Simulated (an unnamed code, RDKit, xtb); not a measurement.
# CH10NPSi2: which of the isomers drawn lies lowest?

Which of a sample of isomers of CH10NPSi2 is the most stable in the gas at 298.15 K, and what are its properties? The sample is small against all isomers, and the most stable one of this formula need not be in it.

The funnel: GFN2-xTB relaxations, single points with a density functional, relaxations at B3LYP-D3(BJ)/def2-SVP, harmonic vibrations (at GFN2-xTB), and a last energy at a higher level. All values are calculated.

## Step 1: Drawing up candidates

Isomers were taken from a list of plausible structures; this is a sample, not all of them. That gives 10 candidates.

```
label                   SMILES     spin
 c028          [SiH3]CN[SiH2]P  singlet
 c196  C[Si@@H](N)[P@@H][SiH3]  singlet
 c287        C[SiH2][Si@H](N)P  singlet
 c458      C[SiH2][P@H][SiH2]N  singlet
 c479        CN([SiH3])[SiH2]P  singlet
 c529        C[Si@H](N)[SiH2]P  singlet
 c536        CN[Si@H]([SiH3])P  singlet
 c683        N[Si@H](P)C[SiH3]  singlet
 c740          CN[SiH2][SiH2]P  singlet
 c915      CN[SiH2][P@H][SiH3]  singlet
```

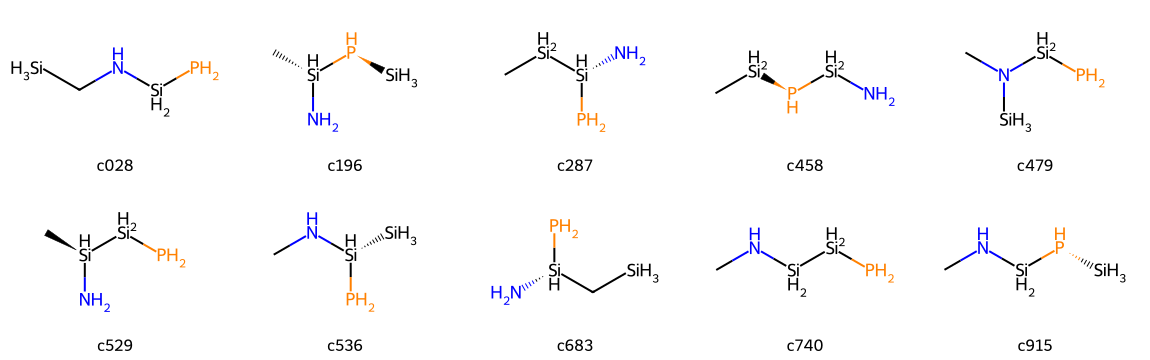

Structural formulas of the candidates.

Candidates are built by distance geometry, with a force field where one applies, in up to four conformers (letters a to d).

## Step 2: Cheap relaxation of all starts

All 40 starts are relaxed the same way. One of them, c196c (taken from a list of plausible isomers, embedded by distance geometry and MMFF94), in full:

start.xyz reads:

```xyz
15
c196c
C     -0.031329    -2.374479    -1.113512
N      1.123132    -0.005539    -2.371317
P      2.034190    -0.216725     0.529365
Si     1.382886    -1.231479    -1.282590
Si     0.072033     0.376375     1.323988
H     -0.168583    -2.941095    -2.036766
H     -0.960035    -1.890340    -0.916180
H      0.166447    -3.134346    -0.342988
H      2.565137    -1.903840    -1.787869
H      1.102134    -0.338722    -3.326190
H      1.911055     0.681640    -2.431061
H      2.157879    -1.387629     1.379535
H     -0.911991    -0.700181     1.367650
H     -0.501533     1.521610     0.462496
H      0.196709     0.924214     2.684677
```

The run is started by

```sh
xtb start.xyz --gfn 2 --opt
```

Output, cut to the lines that bear on the results:

```text
* xtb version 6.7.1
[...]
          :  # basis functions                  48          :
[...]
          :  # electrons                        32          :
[...]
          :  Hamiltonian                  GFN2-xTB          :
[...]
          :  net charge                          0          :
          :  unpaired electrons                  0          :
[...]
   *** convergence criteria satisfied after 14 iterations ***
[...]
   *** GEOMETRY OPTIMIZATION CONVERGED AFTER 12 ITERATIONS ***
[...]
   *** convergence criteria satisfied after 3 iterations ***
[...]
         ::                     SUMMARY                     ::
         :::::::::::::::::::::::::::::::::::::::::::::::::::::
         :: total energy             -16.151520581804 Eh    ::
         :: gradient norm              0.000942796963 Eh/a0 ::
         :: HOMO-LUMO gap              4.341821039322 eV    ::
         ::.................................................::
         :: SCC energy               -16.331601171183 Eh    ::
         :: -> isotropic ES            0.042422109682 Eh    ::
         :: -> anisotropic ES          0.002901502064 Eh    ::
         :: -> anisotropic XC          0.005646662729 Eh    ::
         :: -> dispersion             -0.011683512430 Eh    ::
         :: repulsion energy           0.180080589380 Eh    ::
         :: add. restraining           0.000000000000 Eh    ::
         :: total charge              -0.000000000000 e     ::
         :::::::::::::::::::::::::::::::::::::::::::::::::::::
[...]
        16        2.0000           -0.3590689              -9.7708 (HOMO)
        17                         -0.1995099              -5.4289 (LUMO)
[...]
          | TOTAL ENERGY              -16.151520581804 Eh   |
          | GRADIENT NORM               0.000942796963 Eh/α |
          | HOMO-LUMO GAP               4.341821039322 eV   |
           -------------------------------------------------
[...]
```

## Step 3: What the search left

40 of the 40 relaxations converged; 3 ended on a minimum already found. 37 distinct structures remain, the lowest 22 here:

```
label  start             SMILES after     spin  energy (kcal/mol)
c479a  drawn        CN([SiH3])[SiH2]P  singlet                0.0
c479d  drawn        CN([SiH3])[SiH2]P  singlet                0.9
c479b  drawn        CN([SiH3])[SiH2]P  singlet                2.0
c915a  drawn      CN[SiH2][P@H][SiH3]  singlet               12.2
c915d  drawn      CN[SiH2][P@H][SiH3]  singlet               14.2
c915c  drawn      CN[SiH2][P@H][SiH3]  singlet               14.8
c458c  drawn      C[SiH2][P@H][SiH2]N  singlet               17.1
c458a  drawn      C[SiH2][P@H][SiH2]N  singlet               17.9
c196c  drawn  C[Si@@H](N)[P@@H][SiH3]  singlet               18.1
c196b  drawn  C[Si@@H](N)[P@@H][SiH3]  singlet               18.6
c196a  drawn  C[Si@@H](N)[P@@H][SiH3]  singlet               18.9
c458d  drawn      C[SiH2][P@H][SiH2]N  singlet               19.0
c458b  drawn      C[SiH2][P@H][SiH2]N  singlet               19.8
c028c  drawn          [SiH3]CN[SiH2]P  singlet               20.4
c028d  drawn          [SiH3]CN[SiH2]P  singlet               21.0
c028b  drawn          [SiH3]CN[SiH2]P  singlet               22.0
c028a  drawn          [SiH3]CN[SiH2]P  singlet               23.8
c740b  drawn          CN[SiH2][SiH2]P  singlet               26.2
c536a  drawn        CN[Si@H]([SiH3])P  singlet               26.2
c740a  drawn          CN[SiH2][SiH2]P  singlet               26.5
c740c  drawn          CN[SiH2][SiH2]P  singlet               26.6
c683d  drawn        N[Si@H](P)C[SiH3]  singlet               26.6
```

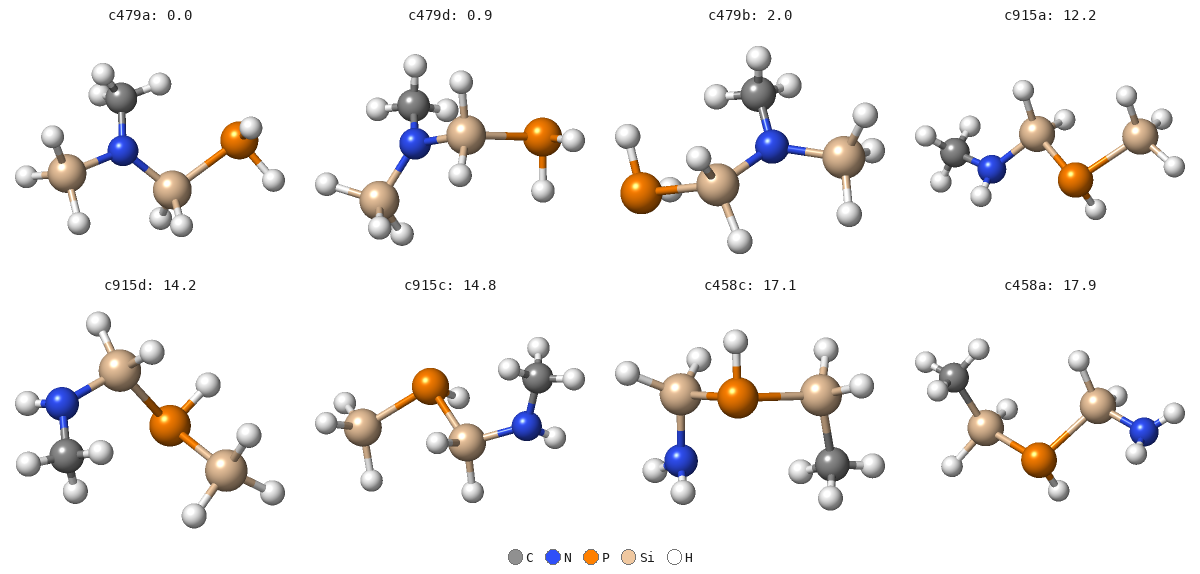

The 8 lowest minima that did not fall apart, with their GFN2-xTB energies in kcal/mol.

## Step 4: Screening with a density functional

A choice of the minima (the low ones first, few conformers of a pattern, up to a cap) and the lowest that fell apart get a single point at r2SCAN-D4/def2-SVP on the tight-binding geometry, and one at HF/STO-3G for comparison. The lowest singlets are also tried as triplets at the same geometry (label ending in t). Within 30 kcal/mol but not screened, among others: c479b, c915c, c196a, c458d, c458b, c028b, c028a, c740c, c740d, c683a and 3 more. The first, c479a:

input.yaml reads:

```yaml
crystal:
  periodic: [false, false, false]
  atoms:
    - {symbol: C, position_ang: [0.894808, -0.123373, 0.953629]}
    - {symbol: "N", position_ang: [0.335431, 0.558452, -0.195954]}
    - {symbol: P, position_ang: [-1.294150, -2.215400, -0.436749]}
    - {symbol: Si, position_ang: [0.894735, 2.186348, -0.446771]}
    - {symbol: Si, position_ang: [-0.496729, -0.358869, -1.405945]}
    - {symbol: H, position_ang: [0.891350, 0.538464, 1.820810]}
    - {symbol: H, position_ang: [1.925542, -0.441511, 0.772113]}
    - {symbol: H, position_ang: [0.303795, -1.010043, 1.195065]}
    - {symbol: H, position_ang: [0.689062, 2.894456, 0.819383]}
    - {symbol: H, position_ang: [2.321476, 2.192508, -0.793705]}
    - {symbol: H, position_ang: [0.091698, 2.732320, -1.532621]}
    - {symbol: H, position_ang: [-1.532569, 0.520678, -1.953561]}
    - {symbol: H, position_ang: [0.384550, -0.816774, -2.493766]}
    - {symbol: H, position_ang: [-2.295903, -1.580104, 0.275327]}
    - {symbol: H, position_ang: [-2.146089, -2.512918, -1.481656]}
basis:
  gaussian:
    orbitals: def2-SVP
hamiltonian:
  xc: r2scan
  dispersion: d4
scf:
  lower_state_search: "off"
```

The run is started by

```sh
dft run input.yaml --threads 2 --pin off --max-ram 5220MiB --events-out events.jsonl --progress --plain --runs-dir runs
```

Output, cut to the lines that bear on the results:

```text
Warning: RAYON_NUM_THREADS=2 ignored (pool sized by the plan → 2); use --threads N
Functional definition: r2SCAN
  name "r2SCAN"
[...]
1509 factors; their error is unknown
[...]
mean field -27721.03745710 eV, -1018.7293365545 hartree, gradient 4.1e-6 eV, S^2 0.000000; 0 other end points of the search recorded, 0 dependent functions left out
reference -27721.03746946 eV, -1018.7293370084 hartree; 33, 33 occupied and 99, 99 virtual orbitals, 1509 factors
Total energy: -27721.14414245 eV, -1018.7332571687 hartree
Checks for a lower state left out: stability, starts, cluster_reference, orbital_swaps, neighbouring_geometries, increment
```

Run time: 2.3 s. Hardware: 2 threads of Intel Xeon at 2.70GHz, shared host.

Relative energies in kcal/mol, each column from its lowest structure that stays in one piece:

```
 label                   SMILES     spin  GFN2-xTB  HF/STO-3G  r2SCAN-D4/def2-SVP
 c196c  C[Si@@H](N)[P@@H][SiH3]  singlet      18.1        0.0                 0.0
 c458c      C[SiH2][P@H][SiH2]N  singlet      17.1        1.1                 0.4
 c196b  C[Si@@H](N)[P@@H][SiH3]  singlet      18.6        0.3                 1.1
 c458a      C[SiH2][P@H][SiH2]N  singlet      17.9        1.5                 1.6
 c683b        N[Si@H](P)C[SiH3]  singlet      26.7        6.5                 7.2
 c683d        N[Si@H](P)C[SiH3]  singlet      26.6        6.7                 7.4
 c479d        CN([SiH3])[SiH2]P  singlet       0.9        7.5                14.9
 c479a        CN([SiH3])[SiH2]P  singlet       0.0        8.3                16.3
 c915d      CN[SiH2][P@H][SiH3]  singlet      14.2       12.4                18.3
 c915a      CN[SiH2][P@H][SiH3]  singlet      12.2       12.9                19.0
 c536a        CN[Si@H]([SiH3])P  singlet      26.2       15.8                25.0
 c740a          CN[SiH2][SiH2]P  singlet      26.5       15.5                25.4
 c536d        CN[Si@H]([SiH3])P  singlet      26.7       16.6                25.8
 c740b          CN[SiH2][SiH2]P  singlet      26.2       16.3                26.5
 c028c          [SiH3]CN[SiH2]P  singlet      20.4       20.3                29.9
 c028d          [SiH3]CN[SiH2]P  singlet      21.0       22.2                30.6
c458ct      C[SiH2][P@H][SiH2]N  triplet         –          –               125.5
c196ct  C[Si@@H](N)[P@@H][SiH3]  triplet         –          –               127.4
```

Measured from c196c, GFN2-xTB misplaces c479a by 34 kcal/mol against r2SCAN-D4/def2-SVP, so minima dropped on its energies alone could hide the lowest isomer.

## Step 5: Relaxing the best candidates

5 candidates are relaxed at B3LYP-D3(BJ)/def2-SVP (chosen among the lowest in one piece, one conformer a pattern). The first, c196c:

input.yaml reads:

```yaml
crystal:
  periodic: [false, false, false]
  atoms:
    - {symbol: C, position_ang: [-0.000738, -2.435879, -1.225094]}
    - {symbol: N, position_ang: [1.121111, -0.020863, -2.387752]}
    - {symbol: P, position_ang: [2.050312, -0.202786, 0.600449]}
    - {symbol: Si, position_ang: [1.516381, -1.289961, -1.289222]}
    - {symbol: Si, position_ang: [0.063027, 0.432774, 1.375353]}
    - {symbol: H, position_ang: [-0.117174, -2.973538, -2.160650]}
    - {symbol: H, position_ang: [-0.912415, -1.873003, -1.048680]}
    - {symbol: H, position_ang: [0.096461, -3.172472, -0.433413]}
    - {symbol: H, position_ang: [2.707896, -2.097141, -1.624450]}
    - {symbol: H, position_ang: [0.866620, -0.252830, -3.334334]}
    - {symbol: H, position_ang: [1.681620, 0.815431, -2.375661]}
    - {symbol: H, position_ang: [2.144703, -1.341150, 1.372605]}
    - {symbol: H, position_ang: [-0.922371, -0.650150, 1.465219]}
    - {symbol: H, position_ang: [-0.443725, 1.474794, 0.484362]}
    - {symbol: H, position_ang: [0.286423, 0.966239, 2.720507]}
basis:
  gaussian:
    orbitals: def2-SVP
relax:
  f_tol: 0.006
scf:
  lower_state_search: "off"
total_charge: 0
hamiltonian:
  xc: {name: B3LYP}
  dispersion: d3bj
```

The run is started by

```sh
dft run input.yaml --threads 2 --pin off --max-ram 5220MiB --events-out events.jsonl --progress --plain --runs-dir runs
```

Output:

```text
Warning: RAYON_NUM_THREADS=2 ignored (pool sized by the plan → 2); use --threads N
The last accepted step is kept in runs//last_step.txt (removed where the run ends without a failure and the disk answers)
Functional definition: B3LYP
  name "B3LYP"
  parameter a0 = 0.2
  parameter ax = 0.72
  parameter ac = 0.81
  exchange = (1 - a0 - ax)*slater_x + ax*b88_x + a0*exact_x
  correlation = (1 - ac)*vwn_rpa_c + ac*lyp_c
these checks for a lower state are left out or cut short: stability, starts, cluster_reference, orbital_swaps, neighbouring_geometries, increment
1394 factors; integrals over basis functions are off by at most 4.1e-4 eV
mean field evaluation 1: about -27716.8461 eV, gradient 6.8e1 eV
mean field evaluation 2: about -27706.4054 eV, gradient 9.2e1 eV
mean field evaluation 4: about -27727.0014 eV, gradient 4.9e0 eV
mean field evaluation 8: about -27727.0705 eV, gradient 4.8e-2 eV
mean field evaluation 16: about -27727.0705 eV, gradient 5.2e-6 eV
mean field -27727.07051500 eV, -1018.9510473429 hartree, gradient 5.2e-6 eV, S^2 0.000000; 0 other end points of the search recorded, 0 dependent functions left out
the calculation of the forces begins
reference -27727.07082386 eV, -1018.9510586933 hartree; 33, 33 occupied and 99, 99 virtual orbitals, 1394 factors
relax step   1: F+E_penalty+E_count = -27727.82717897 eV  Δ(F+E_penalty+E_count) = +0.000e0 eV  max|allowed force component| = 9.142e-1 eV/Å  Δτ_max = 0.0000 Å  (14 SCF iters, accepted)
these checks for a lower state are left out or cut short: stability, starts, cluster_reference, orbital_swaps, neighbouring_geometries, increment
1394 factors; integrals over basis functions are off by at most 4.4e-4 eV
mean field -27727.16873041 eV, -1018.9546566926 hartree, gradient 2.8e-6 eV, S^2 0.000000; 0 other end points of the search recorded, 0 dependent functions left out
the calculation of the forces begins
reference -27727.16904148 eV, -1018.9546681241 hartree; 33, 33 occupied and 99, 99 virtual orbitals, 1394 factors
relax step   2: F+E_penalty+E_count = -27727.91925429 eV  Δ(F+E_penalty+E_count) = -9.208e-2 eV  max|allowed force component| = 5.401e-1 eV/Å  Δτ_max = 0.1432 Å  (17 SCF iters, accepted)
these checks for a lower state are left out or cut short: stability, starts, cluster_reference, orbital_swaps, neighbouring_geometries, increment
1394 factors; integrals over basis functions are off by at most 4.6e-4 eV
mean field -27727.18934519 eV, -1018.9554142718 hartree, gradient 2.8e-6 eV, S^2 0.000000; 0 other end points of the search recorded, 0 dependent functions left out
the calculation of the forces begins
reference -27727.18965795 eV, -1018.9554257656 hartree; 33, 33 occupied and 99, 99 virtual orbitals, 1394 factors
relax step   3: F+E_penalty+E_count = -27727.94019976 eV  Δ(F+E_penalty+E_count) = -2.095e-2 eV  max|allowed force component| = 2.515e-1 eV/Å  Δτ_max = 0.0867 Å  (17 SCF iters, accepted)
[... from here on, the SCF cycles and remarks between the steps are left out ...]
relax step   4: F+E_penalty+E_count = -27727.94436470 eV  Δ(F+E_penalty+E_count) = -4.165e-3 eV  max|allowed force component| = 8.544e-2 eV/Å  Δτ_max = 0.0235 Å  (18 SCF iters, accepted)
relax step   5: F+E_penalty+E_count = -27727.94548094 eV  Δ(F+E_penalty+E_count) = -1.116e-3 eV  max|allowed force component| = 7.404e-2 eV/Å  Δτ_max = 0.0451 Å  (17 SCF iters, accepted)
relax step   6: F+E_penalty+E_count = -27727.94614850 eV  Δ(F+E_penalty+E_count) = -6.676e-4 eV  max|allowed force component| = 2.638e-2 eV/Å  Δτ_max = 0.0190 Å  (18 SCF iters, accepted)
relax step   7: F+E_penalty+E_count = -27727.94618469 eV  Δ(F+E_penalty+E_count) = -3.618e-5 eV  max|allowed force component| = 4.084e-2 eV/Å  Δτ_max = 0.0122 Å  (13 SCF iters, accepted)
relax step   8: F+E_penalty+E_count = -27727.94639039 eV  Δ(F+E_penalty+E_count) = -2.057e-4 eV  max|allowed force component| = 1.268e-2 eV/Å  Δτ_max = 0.0164 Å  (18 SCF iters, accepted)
relax step   9: F+E_penalty+E_count = -27727.94651474 eV  Δ(F+E_penalty+E_count) = -1.243e-4 eV  max|allowed force component| = 4.665e-3 eV/Å  Δτ_max = 0.0177 Å  (13 SCF iters, accepted)
relax step  10: F+E_penalty+E_count = -27727.94671127 eV  Δ(F+E_penalty+E_count) = -1.965e-4 eV  max|allowed force component| = 3.326e-2 eV/Å  Δτ_max = 0.0546 Å  (17 SCF iters, accepted)
relax step  11: F+E_penalty+E_count = -27727.94685675 eV  Δ(F+E_penalty+E_count) = -1.455e-4 eV  max|allowed force component| = 3.900e-2 eV/Å  Δτ_max = 0.0587 Å  (17 SCF iters, accepted)
relax step  12: F+E_penalty+E_count = -27727.94705989 eV  Δ(F+E_penalty+E_count) = -2.031e-4 eV  max|allowed force component| = 4.718e-2 eV/Å  Δτ_max = 0.0207 Å  (13 SCF iters, accepted)
relax step  13: F+E_penalty+E_count = -27727.94750485 eV  Δ(F+E_penalty+E_count) = -4.450e-4 eV  max|allowed force component| = 6.833e-2 eV/Å  Δτ_max = 0.0786 Å  (17 SCF iters, accepted)
relax step  14: F+E_penalty+E_count = -27727.94776319 eV  Δ(F+E_penalty+E_count) = -2.583e-4 eV  max|allowed force component| = 7.242e-2 eV/Å  Δτ_max = 0.0452 Å  (17 SCF iters, accepted)
relax step  15: F+E_penalty+E_count = -27727.94820299 eV  Δ(F+E_penalty+E_count) = -4.398e-4 eV  max|allowed force component| = 5.104e-2 eV/Å  Δτ_max = 0.0200 Å  (13 SCF iters, accepted)
relax step  16: F+E_penalty+E_count = -27727.94861660 eV  Δ(F+E_penalty+E_count) = -4.136e-4 eV  max|allowed force component| = 2.699e-2 eV/Å  Δτ_max = 0.0136 Å  (13 SCF iters, accepted)
relax step  17: F+E_penalty+E_count = -27727.94891197 eV  Δ(F+E_penalty+E_count) = -2.954e-4 eV  max|allowed force component| = 1.695e-2 eV/Å  Δτ_max = 0.0380 Å  (18 SCF iters, accepted)
relax step  18: F+E_penalty+E_count = -27727.94904456 eV  Δ(F+E_penalty+E_count) = -1.326e-4 eV  max|allowed force component| = 2.480e-2 eV/Å  Δτ_max = 0.0379 Å  (17 SCF iters, accepted)
relax step  19: F+E_penalty+E_count = -27727.94908217 eV  Δ(F+E_penalty+E_count) = -3.761e-5 eV  max|allowed force component| = 2.268e-2 eV/Å  Δτ_max = 0.0117 Å  (12 SCF iters, accepted)
relax step  20: F+E_penalty+E_count = -27727.94912535 eV  Δ(F+E_penalty+E_count) = -4.318e-5 eV  max|allowed force component| = 1.215e-2 eV/Å  Δτ_max = 0.0126 Å  (13 SCF iters, accepted)
these checks for a lower state are left out or cut short: stability, starts, cluster_reference, orbital_swaps, neighbouring_geometries, increment
1394 factors; integrals over basis functions are off by at most 3.7e-4 eV
mean field -27727.19150762 eV, -1018.9554937395 hartree, gradient 2.6e-6 eV, S^2 0.000000; 0 other end points of the search recorded, 0 dependent functions left out
the calculation of the forces begins
reference -27727.19181799 eV, -1018.9555051456 hartree; 33, 33 occupied and 99, 99 virtual orbitals, 1394 factors
relax step  21: F+E_penalty+E_count = -27727.94913970 eV  Δ(F+E_penalty+E_count) = -1.435e-5 eV  max|allowed force component| = 5.895e-3 eV/Å  Δτ_max = 0.0039 Å  (12 SCF iters, accepted)
Total energy: -27727.94945007 eV, -1018.9833476110 hartree
Atom 0 at    -0.064817    -2.278874    -1.201270 Å, force     0.004896     0.001230     0.000975 eV/Å
Atom 1 at     1.262355    -0.005884    -2.473861 Å, force     0.004822     0.001732    -0.000090 eV/Å
Atom 2 at     2.098371    -0.114824     0.591026 Å, force    -0.000137    -0.001495     0.005445 eV/Å
Atom 3 at     1.507742    -1.252467    -1.289042 Å, force    -0.005895     0.001509    -0.003975 eV/Å
Atom 4 at     0.022886     0.286242     1.412694 Å, force     0.000565     0.003270    -0.002501 eV/Å
Atom 5 at    -0.227726    -2.813744    -2.152395 Å, force    -0.001115    -0.000063    -0.000765 eV/Å
Atom 6 at    -0.944275    -1.645128    -1.009741 Å, force    -0.001030     0.001074    -0.000052 eV/Å
Atom 7 at     0.002756    -3.031876    -0.400469 Å, force    -0.000105    -0.001398    -0.000108 eV/Å
Atom 8 at     2.655181    -2.187151    -1.538281 Å, force     0.000846    -0.002228     0.001354 eV/Å
Atom 9 at     0.831363    -0.238152    -3.364539 Å, force    -0.001427    -0.002722     0.001824 eV/Å
Atom 10 at     1.972765     0.709864    -2.598359 Å, force    -0.002211     0.000204     0.001742 eV/Å
Atom 11 at     2.358005    -1.272258     1.388136 Å, force     0.001928     0.001080    -0.002519 eV/Å
Atom 12 at    -0.774848    -0.947045     1.679297 Å, force    -0.000500    -0.002092     0.000486 eV/Å
Atom 13 at    -0.699482     1.118098     0.408598 Å, force    -0.001899     0.001220    -0.000332 eV/Å
Atom 14 at     0.137854     1.052663     2.687445 Å, force     0.001261    -0.001321    -0.001484 eV/Å
Dipole moment:    -0.117060    -0.133400    -0.331187 e Å
Checks for a lower state left out: stability, starts, cluster_reference, orbital_swaps, neighbouring_geometries, increment
```

Run time: 90 s. Hardware: 2 threads of Intel Xeon at 2.70GHz, shared host.

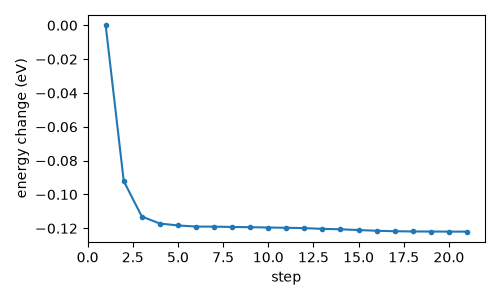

Energy along the run, all evaluated steps.

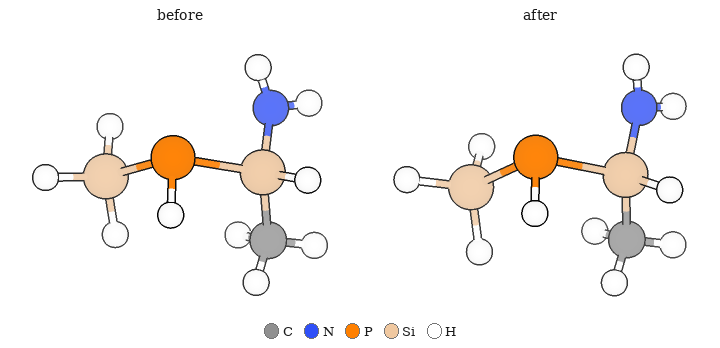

Before and after, at one scale.

After the run. Bond lengths: C1–Si4 1.880 Å, N2–Si4 1.737 Å, P3–Si4 2.275 Å, P3–Si5 2.268 Å, C1–H6 1.103 Å, C1–H7 1.101 Å, C1–H8 1.101 Å, Si4–H9 1.501 Å, N2–H10 1.016 Å, N2–H11 1.016 Å, P3–H12 1.429 Å, Si5–H13 1.493 Å, Si5–H14 1.491 Å, Si5–H15 1.492 Å. Some angles: C1–Si4–N2 107.8°, C1–Si4–P3 116.8°, N2–Si4–P3 104.0°, Si4–P3–Si5 98.6°, C1–Si4–H9 107.9°, N2–Si4–H9 116.2°, P3–Si4–H9 104.5°, Si4–C1–H6 110.4°, Si4–C1–H7 111.2°, Si4–C1–H8 110.9°.

## Step 6: After refinement

```
label     spin  r2SCAN-D4/def2-SVP (kcal/mol)  B3LYP-D3(BJ)/def2-SVP, relaxed (kcal/mol)  time
c458c  singlet                            0.4                                        0.0  60 s
c196c  singlet                            0.0                                        0.1  90 s
c683b  singlet                            7.2                                        6.5  63 s
c479d  singlet                           14.9                                       10.9  56 s
c915d  singlet                           18.3                                       16.1  81 s
```

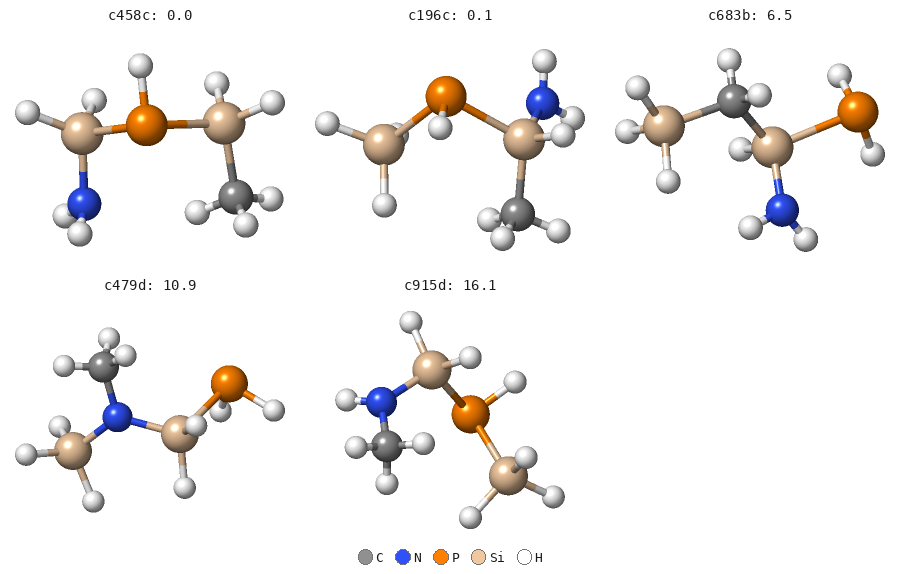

The relaxed structures, with energies at B3LYP-D3(BJ)/def2-SVP in kcal/mol.

(Continued in part 2 of 2.)
